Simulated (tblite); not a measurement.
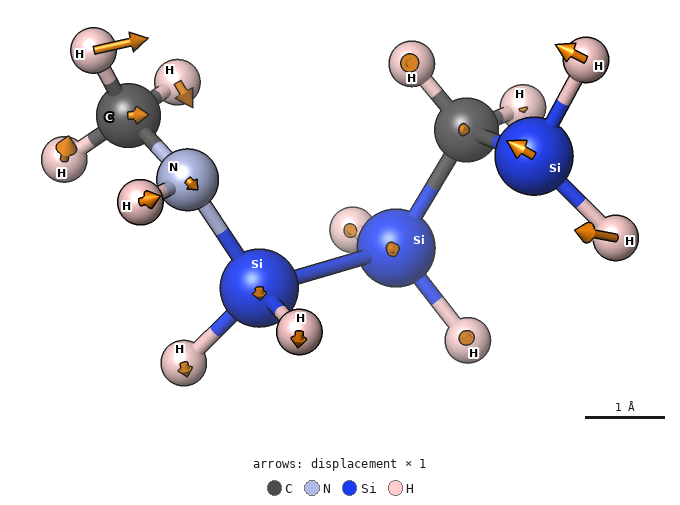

This is a relaxation of C₂H₁₂NSi₃ (multiplicity 2). The starting structure is drawn; orange arrows show the displacements, at their true length. The two geometries are superimposed by the best rigid fit.

The picture is a ball-and-stick view, seen face on.

All numbers below come from GFN2-xTB geometry optimisation, gas phase in tblite. 

Question: Which element moves most?

Answer: Hydrogen: up to 0.73 Å, against 0.43 Å for silicon.

Question: What did the optimiser do to the structure, and how much energy did it gain?

Answer: After 142 geometry steps the energy has fallen by 0.289 eV. The largest moves after the best rigid fit, 0.73 Å, are those of H atoms. Largest moves by element: H 0.73 Å, Si 0.43 Å, C 0.29 Å, N 0.20 Å. Among the contacts that change: C–Si 1.838 → 1.908 Å, H–Si 1.502 → 1.473 Å, H–Si 1.488 → 1.465 Å, Si–Si 2.321 → 2.304 Å. Bond angles that change, for instance: Si–N–H 106.9° → 117.5°, N–Si–H 106.3° → 113.3°, Si–Si–H 108.4° → 114.7°. The run took 0.94 s on 1 thread of Arm Neoverse V2, on a shared host.
